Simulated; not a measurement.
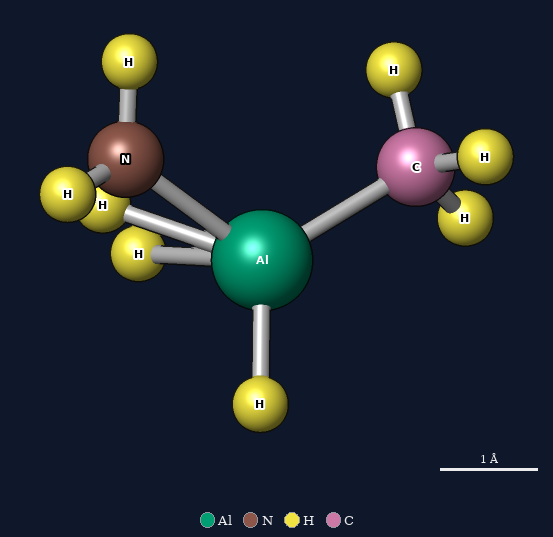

*The starting structure (ball-and-stick view, seen at a tilt). Sticks mark near contacts.*

Bond lengths as drawn: Al–C 1.96 Å, Al–H 1.59 to 1.84 Å, Al–N 1.93 Å, C–H 1.10 Å and H–N 1.02 Å.

**Run report: CH$_{8}$AlN, molecular dynamics (part 1 of 4)**

CH$_{8}$AlN, computed with RKS B3LYP/6-31G*.

It belongs to a series of runs on one base structure; here: dynamics from the highest image of the converged band.

Input
```yaml
crystal:
  periodic: [false, false, false]
  atoms:
    - { symbol: Al, position_ang: [-0.029543, 0.145529, 0.098846] }
    - { symbol: "N", position_ang: [0.022336, 0.272908, 2.021317] }
    - { symbol: H, position_ang: [-0.735817, -0.072016, 2.603798] }
    - { symbol: H, position_ang: [0.891915, 0.267477, 2.547711] }
    - { symbol: C, position_ang: [1.688087, -0.087314, -0.823025] }
    - { symbol: H, position_ang: [1.94645, -1.152097, -0.906829] }
    - { symbol: H, position_ang: [1.657136, 0.311831, -1.844779] }
    - { symbol: H, position_ang: [2.51927, 0.408056, -0.305951] }
    - { symbol: H, position_ang: [-1.43073, -0.396926, -0.421349] }
    - { symbol: H, position_ang: [-0.296223, 1.936767, 0.445066] }
    - { symbol: H, position_ang: [-0.212383, 1.488887, 1.335797] }
basis:
  gaussian: { orbitals: "6-31G*" }
hamiltonian:
  xc: b3lyp
md:
  timestep: 0.5
  n_steps: 200
  ensemble: nve
  temperature: 100.0
  initial_velocities: maxwell_boltzmann
  seed: 10309
```

Run on 1 thread of Arm Neoverse V1, 24 GiB of memory available, shared host.

Launch command:
```bash
dft run input.yaml --threads 1 --pin off --max-ram 2048MiB --backend cpu --events-out ev --progress --plain --runs-dir out
```

The program's output
```
Engine: dft, aarch64-unknown-linux-gnu
Functional definition: B3LYP
  parameter a0 = 0.2
  parameter ax = 0.72
  parameter ac = 0.81
  exchange = (1 - a0 - ax)*slater_x + ax*b88_x + a0*exact_x
  correlation = (1 - ac)*vwn_rpa_c + ac*lyp_c
769 factors; integrals over basis functions are off by at most 6.2e-4 eV
mean field evaluation 1: about -9243.9261 eV, gradient 6.9e1 eV
mean field evaluation 2: about -9232.0933 eV, gradient 9.5e1 eV
mean field evaluation 4: about -9253.8689 eV, gradient 5.3e0 eV
mean field evaluation 8: about -9253.9407 eV, gradient 1.5e-2 eV
mean field -9253.94074118 eV, -340.0760496921 hartree, gradient 6.4e-5 eV, S^2 0.000000; 0 other end points of the search recorded, 0 dependent functions left out
the calculation of the forces begins
reference -9253.94098764 eV, -340.0760587493 hartree; 17, 17 occupied and 48, 48 virtual orbitals, 769 factors
md step     0: t =     0.00 fs  T =   100.0 K  F+E_penalty+E_count = -9253.94074118 eV  E_kin = 0.116334 eV  conserved = -9253.82440718 eV  (22 SCF iters)
these checks for a lower state are left out or cut short: starts, cluster_reference, orbital_swaps, neighbouring_geometries, increment
769 factors; integrals over basis functions are off by at most 6.2e-4 eV
mean field evaluation 16: about -9253.9381 eV, gradient 8.9e-4 eV
mean field -9253.93811394 eV, -340.0759531427 hartree, gradient 7.3e-6 eV, S^2 0.000000; 0 other end points of the search recorded, 0 dependent functions left out
the calculation of the forces begins
reference -9253.93836046 eV, -340.0759622021 hartree; 17, 17 occupied and 48, 48 virtual orbitals, 769 factors
md step     1: t =     0.50 fs  T =    97.8 K  F+E_penalty+E_count = -9253.93811394 eV  E_kin = 0.113754 eV  conserved = -9253.82436031 eV  (23 SCF iters)
[... from here on the SCF iterations and repeated set-up lines of each step are left out, up to the last step ...]
md step     2: t =     1.00 fs  T =    91.8 K  F+E_penalty+E_count = -9253.93108212 eV  E_kin = 0.106846 eV  conserved = -9253.82423591 eV  (22 SCF iters)
md step     3: t =     1.50 fs  T =    83.8 K  F+E_penalty+E_count = -9253.92158045 eV  E_kin = 0.097503 eV  conserved = -9253.82407742 eV  (22 SCF iters)
md step     4: t =     2.00 fs  T =    75.7 K  F+E_penalty+E_count = -9253.91206424 eV  E_kin = 0.088120 eV  conserved = -9253.82394452 eV  (22 SCF iters)
md step     5: t =     2.50 fs  T =    69.4 K  F+E_penalty+E_count = -9253.90459381 eV  E_kin = 0.080709 eV  conserved = -9253.82388465 eV  (22 SCF iters)
md step     6: t =     3.00 fs  T =    65.5 K  F+E_penalty+E_count = -9253.90010586 eV  E_kin = 0.076196 eV  conserved = -9253.82390992 eV  (22 SCF iters)
md step     7: t =     3.50 fs  T =    63.8 K  F+E_penalty+E_count = -9253.89822468 eV  E_kin = 0.074232 eV  conserved = -9253.82399273 eV  (22 SCF iters)
md step     8: t =     4.00 fs  T =    63.3 K  F+E_penalty+E_count = -9253.89767956 eV  E_kin = 0.073597 eV  conserved = -9253.82408290 eV  (22 SCF iters)
md step     9: t =     4.50 fs  T =    62.7 K  F+E_penalty+E_count = -9253.89707146 eV  E_kin = 0.072937 eV  conserved = -9253.82413436 eV  (22 SCF iters)
md step    10: t =     5.00 fs  T =    61.4 K  F+E_penalty+E_count = -9253.89558890 eV  E_kin = 0.071464 eV  conserved = -9253.82412465 eV  (22 SCF iters)
md step    11: t =     5.50 fs  T =    59.6 K  F+E_penalty+E_count = -9253.89336739 eV  E_kin = 0.069307 eV  conserved = -9253.82406015 eV  (22 SCF iters)
md step    12: t =     6.00 fs  T =    58.0 K  F+E_penalty+E_count = -9253.89140345 eV  E_kin = 0.067435 eV  conserved = -9253.82396864 eV  (22 SCF iters)
md step    13: t =     6.50 fs  T =    57.8 K  F+E_penalty+E_count = -9253.89112844 eV  E_kin = 0.067242 eV  conserved = -9253.82388660 eV  (23 SCF iters)
md step    14: t =     7.00 fs  T =    60.2 K  F+E_penalty+E_count = -9253.89384006 eV  E_kin = 0.069994 eV  conserved = -9253.82384641 eV  (23 SCF iters)
md step    15: t =     7.50 fs  T =    65.6 K  F+E_penalty+E_count = -9253.90019276 eV  E_kin = 0.076326 eV  conserved = -9253.82386722 eV  (22 SCF iters)
md step    16: t =     8.00 fs  T =    73.9 K  F+E_penalty+E_count = -9253.90989908 eV  E_kin = 0.085949 eV  conserved = -9253.82394971 eV  (25 SCF iters)
md step    17: t =     8.50 fs  T =    83.9 K  F+E_penalty+E_count = -9253.92172714 eV  E_kin = 0.097652 eV  conserved = -9253.82407504 eV  (24 SCF iters)
md step    18: t =     9.00 fs  T =    94.2 K  F+E_penalty+E_count = -9253.93380702 eV  E_kin = 0.109598 eV  conserved = -9253.82420896 eV  (24 SCF iters)
md step    19: t =     9.50 fs  T =   103.0 K  F+E_penalty+E_count = -9253.94417586 eV  E_kin = 0.119865 eV  conserved = -9253.82431092 eV  (24 SCF iters)
md step    20: t =    10.00 fs  T =   109.2 K  F+E_penalty+E_count = -9253.95141364 eV  E_kin = 0.127067 eV  conserved = -9253.82434660 eV  (24 SCF iters)
md step    21: t =    10.50 fs  T =   112.5 K  F+E_penalty+E_count = -9253.95516841 eV  E_kin = 0.130868 eV  conserved = -9253.82429997 eV  (24 SCF iters)
md step    22: t =    11.00 fs  T =   113.6 K  F+E_penalty+E_count = -9253.95638099 eV  E_kin = 0.132200 eV  conserved = -9253.82418107 eV  (24 SCF iters)
md step    23: t =    11.50 fs  T =   114.4 K  F+E_penalty+E_count = -9253.95710073 eV  E_kin = 0.133076 eV  conserved = -9253.82402444 eV  (24 SCF iters)
md step    24: t =    12.00 fs  T =   116.9 K  F+E_penalty+E_count = -9253.95991881 eV  E_kin = 0.136039 eV  conserved = -9253.82388010 eV  (25 SCF iters)
md step    25: t =    12.50 fs  T =   123.2 K  F+E_penalty+E_count = -9253.96717099 eV  E_kin = 0.143372 eV  conserved = -9253.82379861 eV  (25 SCF iters)
md step    26: t =    13.00 fs  T =   134.4 K  F+E_penalty+E_count = -9253.98015897 eV  E_kin = 0.156348 eV  conserved = -9253.82381085 eV  (22 SCF iters)
md step    27: t =    13.50 fs  T =   150.2 K  F+E_penalty+E_count = -9253.99869676 eV  E_kin = 0.174786 eV  conserved = -9253.82391044 eV  (22 SCF iters)
md step    28: t =    14.00 fs  T =   169.5 K  F+E_penalty+E_count = -9254.02122932 eV  E_kin = 0.197176 eV  conserved = -9253.82405321 eV  (23 SCF iters)
md step    29: t =    14.50 fs  T =   190.3 K  F+E_penalty+E_count = -9254.04552470 eV  E_kin = 0.221348 eV  conserved = -9253.82417719 eV  (23 SCF iters)
md step    30: t =    15.00 fs  T =   210.9 K  F+E_penalty+E_count = -9254.06963006 eV  E_kin = 0.245397 eV  conserved = -9253.82423314 eV  (23 SCF iters)
md step    31: t =    15.50 fs  T =   230.7 K  F+E_penalty+E_count = -9254.09263733 eV  E_kin = 0.268433 eV  conserved = -9253.82420462 eV  (23 SCF iters)
md step    32: t =    16.00 fs  T =   250.0 K  F+E_penalty+E_count = -9254.11495034 eV  E_kin = 0.290841 eV  conserved = -9253.82410939 eV  (23 SCF iters)
md step    33: t =    16.50 fs  T =   269.9 K  F+E_penalty+E_count = -9254.13802354 eV  E_kin = 0.314037 eV  conserved = -9253.82398685 eV  (22 SCF iters)
md step    34: t =    17.00 fs  T =   292.1 K  F+E_penalty+E_count = -9254.16375285 eV  E_kin = 0.339869 eV  conserved = -9253.82388339 eV  (22 SCF iters)
md step    35: t =    17.50 fs  T =   318.0 K  F+E_penalty+E_count = -9254.19375109 eV  E_kin = 0.369911 eV  conserved = -9253.82384008 eV  (24 SCF iters)
md step    36: t =    18.00 fs  T =   348.0 K  F+E_penalty+E_count = -9254.22870286 eV  E_kin = 0.404816 eV  conserved = -9253.82388656 eV  (24 SCF iters)
md step    37: t =    18.50 fs  T =   381.6 K  F+E_penalty+E_count = -9254.26792681 eV  E_kin = 0.443895 eV  conserved = -9253.82403182 eV  (24 SCF iters)
md step    38: t =    19.00 fs  T =   416.9 K  F+E_penalty+E_count = -9254.30927171 eV  E_kin = 0.485016 eV  conserved = -9253.82425534 eV  (24 SCF iters)
md step    39: t =    19.50 fs  T =   451.3 K  F+E_penalty+E_count = -9254.34949845 eV  E_kin = 0.525005 eV  conserved = -9253.82449309 eV  (24 SCF iters)
md step    40: t =    20.00 fs  T =   482.0 K  F+E_penalty+E_count = -9254.38532727 eV  E_kin = 0.560692 eV  conserved = -9253.82463562 eV  (24 SCF iters)
md step    41: t =    20.50 fs  T =   507.6 K  F+E_penalty+E_count = -9254.41510450 eV  E_kin = 0.590532 eV  conserved = -9253.82457206 eV  (24 SCF iters)
md step    42: t =    21.00 fs  T =   529.5 K  F+E_penalty+E_count = -9254.44034071 eV  E_kin = 0.616043 eV  conserved = -9253.82429818 eV  (24 SCF iters)
md step    43: t =    21.50 fs  T =   551.5 K  F+E_penalty+E_count = -9254.46553411 eV  E_kin = 0.641530 eV  conserved = -9253.82400407 eV  (24 SCF iters)
md step    44: t =    22.00 fs  T =   577.0 K  F+E_penalty+E_count = -9254.49520132 eV  E_kin = 0.671235 eV  conserved = -9253.82396597 eV  (24 SCF iters)
md step    45: t =    22.50 fs  T =   606.5 K  F+E_penalty+E_count = -9254.52986518 eV  E_kin = 0.705603 eV  conserved = -9253.82426214 eV  (24 SCF iters)
md step    46: t =    23.00 fs  T =   636.4 K  F+E_penalty+E_count = -9254.56500096 eV  E_kin = 0.740340 eV  conserved = -9253.82466103 eV  (24 SCF iters)
md step    47: t =    23.50 fs  T =   661.5 K  F+E_penalty+E_count = -9254.59443558 eV  E_kin = 0.769578 eV  conserved = -9253.82485726 eV  (24 SCF iters)
md step    48: t =    24.00 fs  T =   679.2 K  F+E_penalty+E_count = -9254.61491386 eV  E_kin = 0.790173 eV  conserved = -9253.82474114 eV  (24 SCF iters)
md step    49: t =    24.50 fs  T =   690.7 K  F+E_penalty+E_count = -9254.62791284 eV  E_kin = 0.803491 eV  conserved = -9253.82442226 eV  (24 SCF iters)
md step    50: t =    25.00 fs  T =   699.8 K  F+E_penalty+E_count = -9254.63814491 eV  E_kin = 0.814054 eV  conserved = -9253.82409049 eV  (24 SCF iters)
md step    51: t =    25.50 fs  T =   710.7 K  F+E_penalty+E_count = -9254.65066829 eV  E_kin = 0.826768 eV  conserved = -9253.82390019 eV  (22 SCF iters)
md step    52: t =    26.00 fs  T =   725.9 K  F+E_penalty+E_count = -9254.66841604 eV  E_kin = 0.844486 eV  conserved = -9253.82392965 eV  (22 SCF iters)
md step    53: t =    26.50 fs  T =   745.0 K  F+E_penalty+E_count = -9254.69090121 eV  E_kin = 0.866723 eV  conserved = -9253.82417839 eV  (24 SCF iters)
md step    54: t =    27.00 fs  T =   764.8 K  F+E_penalty+E_count = -9254.71423280 eV  E_kin = 0.889669 eV  conserved = -9253.82456408 eV  (24 SCF iters)
md step    55: t =    27.50 fs  T =   780.2 K  F+E_penalty+E_count = -9254.73250293 eV  E_kin = 0.907588 eV  conserved = -9253.82491519 eV  (24 SCF iters)
md step    56: t =    28.00 fs  T =   787.0 K  F+E_penalty+E_count = -9254.74055314 eV  E_kin = 0.915547 eV  conserved = -9253.82500601 eV  (24 SCF iters)
md step    57: t =    28.50 fs  T =   784.6 K  F+E_penalty+E_count = -9254.73741112 eV  E_kin = 0.912717 eV  conserved = -9253.82469402 eV  (24 SCF iters)
md step    58: t =    29.00 fs  T =   777.1 K  F+E_penalty+E_count = -9254.72820888 eV  E_kin = 0.904089 eV  conserved = -9253.82411956 eV  (25 SCF iters)
md step    59: t =    29.50 fs  T =   772.0 K  F+E_penalty+E_count = -9254.72178905 eV  E_kin = 0.898075 eV  conserved = -9253.82371395 eV  (22 SCF iters)
md step    60: t =    30.00 fs  T =   774.0 K  F+E_penalty+E_count = -9254.72426201 eV  E_kin = 0.900440 eV  conserved = -9253.82382226 eV  (22 SCF iters)
md step    61: t =    30.50 fs  T =   782.0 K  F+E_penalty+E_count = -9254.73401970 eV  E_kin = 0.909695 eV  conserved = -9253.82432511 eV  (24 SCF iters)
md step    62: t =    31.00 fs  T =   789.7 K  F+E_penalty+E_count = -9254.74343997 eV  E_kin = 0.918650 eV  conserved = -9253.82478992 eV  (24 SCF iters)
md step    63: t =    31.50 fs  T =   791.1 K  F+E_penalty+E_count = -9254.74522247 eV  E_kin = 0.920306 eV  conserved = -9253.82491633 eV  (24 SCF iters)
md step    64: t =    32.00 fs  T =   784.3 K  F+E_penalty+E_count = -9254.73707157 eV  E_kin = 0.912364 eV  conserved = -9253.82470794 eV  (24 SCF iters)
md step    65: t =    32.50 fs  T =   771.6 K  F+E_penalty+E_count = -9254.72192625 eV  E_kin = 0.897586 eV  conserved = -9253.82434052 eV  (24 SCF iters)
md step    66: t =    33.00 fs  T =   757.6 K  F+E_penalty+E_count = -9254.70537990 eV  E_kin = 0.881379 eV  conserved = -9253.82400134 eV  (22 SCF iters)
md step    67: t =    33.50 fs  T =   746.9 K  F+E_penalty+E_count = -9254.69270865 eV  E_kin = 0.868887 eV  conserved = -9253.82382147 eV  (22 SCF iters)
md step    68: t =    34.00 fs  T =   741.7 K  F+E_penalty+E_count = -9254.68671998 eV  E_kin = 0.862858 eV  conserved = -9253.82386156 eV  (22 SCF iters)
md step    69: t =    34.50 fs  T =   741.6 K  F+E_penalty+E_count = -9254.68678497 eV  E_kin = 0.862688 eV  conserved = -9253.82409680 eV  (22 SCF iters)
md step    70: t =    35.00 fs  T =   743.5 K  F+E_penalty+E_count = -9254.68931234 eV  E_kin = 0.864916 eV  conserved = -9253.82439601 eV  (24 SCF iters)
md step    71: t =    35.50 fs  T =   743.9 K  F+E_penalty+E_count = -9254.68989767 eV  E_kin = 0.865355 eV  conserved = -9253.82454232 eV  (24 SCF iters)
md step    72: t =    36.00 fs  T =   741.2 K  F+E_penalty+E_count = -9254.68663975 eV  E_kin = 0.862272 eV  conserved = -9253.82436794 eV  (24 SCF iters)
md step    73: t =    36.50 fs  T =   738.0 K  F+E_penalty+E_count = -9254.68246187 eV  E_kin = 0.858495 eV  conserved = -9253.82396690 eV  (24 SCF iters)
md step    74: t =    37.00 fs  T =   739.0 K  F+E_penalty+E_count = -9254.68345249 eV  E_kin = 0.859735 eV  conserved = -9253.82371733 eV  (22 SCF iters)
md step    75: t =    37.50 fs  T =   747.3 K  F+E_penalty+E_count = -9254.69327150 eV  E_kin = 0.869362 eV  conserved = -9253.82390928 eV  (22 SCF iters)
md step    76: t =    38.00 fs  T =   760.4 K  F+E_penalty+E_count = -9254.70902741 eV  E_kin = 0.884648 eV  conserved = -9253.82437980 eV  (24 SCF iters)
md step    77: t =    38.50 fs  T =   772.7 K  F+E_penalty+E_count = -9254.72361495 eV  E_kin = 0.898912 eV  conserved = -9253.82470282 eV  (24 SCF iters)
md step    78: t =    39.00 fs  T =   779.9 K  F+E_penalty+E_count = -9254.73191600 eV  E_kin = 0.907264 eV  conserved = -9253.82465156 eV  (24 SCF iters)
md step    79: t =    39.50 fs  T =   782.3 K  F+E_penalty+E_count = -9254.73436084 eV  E_kin = 0.910029 eV  conserved = -9253.82433139 eV  (24 SCF iters)
md step    80: t =    40.00 fs  T =   783.6 K  F+E_penalty+E_count = -9254.73561060 eV  E_kin = 0.911622 eV  conserved = -9253.82398839 eV  (24 SCF iters)
md step    81: t =    40.50 fs  T =   788.3 K  F+E_penalty+E_count = -9254.74089329 eV  E_kin = 0.917079 eV  conserved = -9253.82381428 eV  (25 SCF iters)
md step    82: t =    41.00 fs  T =   798.6 K  F+E_penalty+E_count = -9254.75294471 eV  E_kin = 0.929061 eV  conserved = -9253.82388415 eV  (24 SCF iters)
md step    83: t =    41.50 fs  T =   813.6 K  F+E_penalty+E_count = -9254.77070770 eV  E_kin = 0.946535 eV  conserved = -9253.82417284 eV  (24 SCF iters)
md step    84: t =    42.00 fs  T =   829.6 K  F+E_penalty+E_count = -9254.78969442 eV  E_kin = 0.965119 eV  conserved = -9253.82457530 eV  (24 SCF iters)
md step    85: t =    42.50 fs  T =   841.4 K  F+E_penalty+E_count = -9254.80372552 eV  E_kin = 0.978815 eV  conserved = -9253.82491032 eV  (24 SCF iters)
md step    86: t =    43.00 fs  T =   844.9 K  F+E_penalty+E_count = -9254.80786197 eV  E_kin = 0.982905 eV  conserved = -9253.82495717 eV  (24 SCF iters)
md step    87: t =    43.50 fs  T =   840.0 K  F+E_penalty+E_count = -9254.80176758 eV  E_kin = 0.977172 eV  conserved = -9253.82459565 eV  (24 SCF iters)
md step    88: t =    44.00 fs  T =   831.5 K  F+E_penalty+E_count = -9254.79127564 eV  E_kin = 0.967272 eV  conserved = -9253.82400412 eV  (24 SCF iters)
md step    89: t =    44.50 fs  T =   826.7 K  F+E_penalty+E_count = -9254.78542758 eV  E_kin = 0.961789 eV  conserved = -9253.82363861 eV  (24 SCF iters)
md step    90: t =    45.00 fs  T =   830.3 K  F+E_penalty+E_count = -9254.78968887 eV  E_kin = 0.965873 eV  conserved = -9253.82381618 eV  (24 SCF iters)
md step    91: t =    45.50 fs  T =   839.9 K  F+E_penalty+E_count = -9254.80138563 eV  E_kin = 0.977032 eV  conserved = -9253.82435324 eV  (24 SCF iters)
md step    92: t =    46.00 fs  T =   848.9 K  F+E_penalty+E_count = -9254.81233657 eV  E_kin = 0.987552 eV  conserved = -9253.82478506 eV  (24 SCF iters)
md step    93: t =    46.50 fs  T =   851.7 K  F+E_penalty+E_count = -9254.81567433 eV  E_kin = 0.990837 eV  conserved = -9253.82483701 eV  (24 SCF iters)
md step    94: t =    47.00 fs  T =   847.2 K  F+E_penalty+E_count = -9254.81017574 eV  E_kin = 0.985614 eV  conserved = -9253.82456189 eV  (24 SCF iters)
md step    95: t =    47.50 fs  T =   838.6 K  F+E_penalty+E_count = -9254.79975212 eV  E_kin = 0.975578 eV  conserved = -9253.82417367 eV  (24 SCF iters)
md step    96: t =    48.00 fs  T =   830.7 K  F+E_penalty+E_count = -9254.79026038 eV  E_kin = 0.966382 eV  conserved = -9253.82387803 eV  (25 SCF iters)
md step    97: t =    48.50 fs  T =   827.3 K  F+E_penalty+E_count = -9254.78623310 eV  E_kin = 0.962428 eV  conserved = -9253.82380498 eV  (24 SCF iters)
md step    98: t =    49.00 fs  T =   829.3 K  F+E_penalty+E_count = -9254.78875916 eV  E_kin = 0.964768 eV  conserved = -9253.82399135 eV  (25 SCF iters)
md step    99: t =    49.50 fs  T =   834.3 K  F+E_penalty+E_count = -9254.79491570 eV  E_kin = 0.970551 eV  conserved = -9253.82436443 eV  (24 SCF iters)
md step   100: t =    50.00 fs  T =   837.5 K  F+E_penalty+E_count = -9254.79900358 eV  E_kin = 0.974269 eV  conserved = -9253.82473412 eV  (24 SCF iters)
md step   101: t =    50.50 fs  T =   834.5 K  F+E_penalty+E_count = -9254.79559643 eV  E_kin = 0.970751 eV  conserved = -9253.82484527 eV  (25 SCF iters)
md step   102: t =    51.00 fs  T =   824.2 K  F+E_penalty+E_count = -9254.78340307 eV  E_kin = 0.958855 eV  conserved = -9253.82454852 eV  (24 SCF iters)
md step   103: t =    51.50 fs  T =   810.8 K  F+E_penalty+E_count = -9254.76727344 eV  E_kin = 0.943260 eV  conserved = -9253.82401300 eV  (25 SCF iters)
md step   104: t =    52.00 fs  T =   800.9 K  F+E_penalty+E_count = -9254.75541504 eV  E_kin = 0.931728 eV  conserved = -9253.82368714 eV  (24 SCF iters)
md step   105: t =    52.50 fs  T =   798.5 K  F+E_penalty+E_count = -9254.75276540 eV  E_kin = 0.928902 eV  conserved = -9253.82386368 eV  (24 SCF iters)
```

Cost: the B3LYP/6-31G* dynamics run behind this (11 atoms in its input) needed 8.5 min (wall time) on one thread of Arm Neoverse V1. The machine was shared with other jobs. The program was a development build.
